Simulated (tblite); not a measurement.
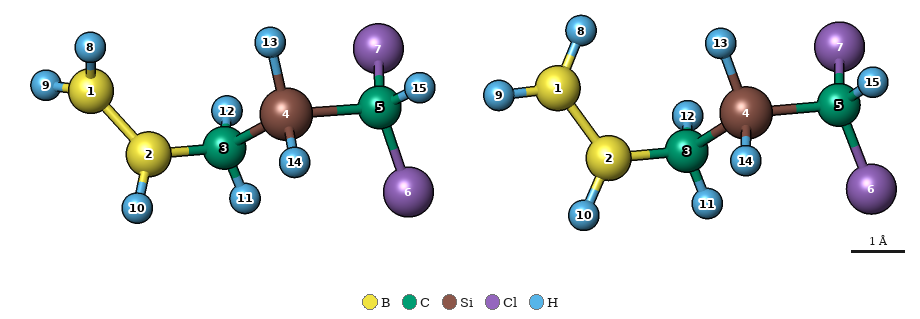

Two geometries of C$_{2}$H$_{8}$B$_{2}$Cl$_{2}$Si, drawn at one scale. One is the start of a relaxation, the other its converged end. The picture is a ball-and-stick view, seen at a tilt.

All numbers below come from tblite, GFN2-xTB geometry optimisation, gas phase. 

Question: Which of the two is the end point?

Answer: The left one is the relaxed one. The atom that moves furthest after the best rigid fit is H9 (1.33 Å). By element the largest moves are H 1.33 Å, B 0.21 Å, Cl 0.15 Å, C 0.09 Å, Si 0.06 Å. Among the contacts that change: Si4–C5 1.878 → 1.934 Å, B1–B2 1.657 → 1.623 Å, C5–H15 1.116 → 1.088 Å, C3–H11 1.107 → 1.091 Å. Among the angles between lasting bonds that change: H8–B1–H9 120.1° → 114.4°, Si4–C5–H15 108.6° → 114.1°, C3–Si4–H14 108.9° → 114.1°. Among other motions, groups turn about B1–B2 by about 85°, B2–C3 by about 25°. Over 89 geometry steps the energy falls by 54.4 kJ/mol.

Run time: the GFN2-xTB geometry optimisation behind this (15 atoms in its input) took 1.2 s (wall time) on one thread of Arm Neoverse N1, with a peak memory of 0.18 GiB. The host was shared with other jobs.
